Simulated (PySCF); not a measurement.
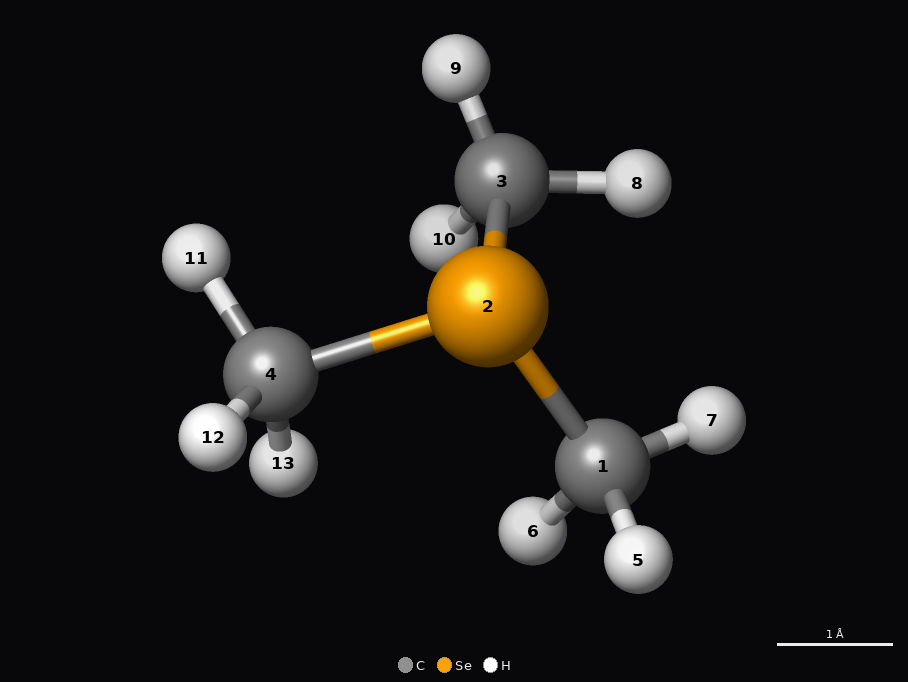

Charge +1, singlet. Geometry: a distorted geometry made from a computed GFN2-xTB structure, not a minimum.

**What is the geometry at C1?**

C1 has 4 neighbours (Se2 at 1.90, H5 at 1.21, H6 at 1.20, H7 at 1.11 Å); the arrangement is tetrahedral.

**Describe the coordination of atom 4.**

C4 has 4 neighbours (Se2 at 2.01, H11 at 1.27, H12 at 1.23, H13 at 1.23 Å); the arrangement is tetrahedral.

**What is the geometry at C3?**

C3 has 4 neighbours (Se2 at 1.89, H8 at 1.19, H9 at 1.06, H10 at 1.16 Å); the arrangement is tetrahedral.

**What is the geometry at Se2?**

Se2 has 3 neighbours (C1 at 1.90, C3 at 1.89, C4 at 2.01 Å); the arrangement is trigonal pyramidal.

Cost: the PBE0/pcSseg-1 NMR shielding run behind this (13 atoms in its input) needed 12 s of wall time on one thread (processor not recorded).
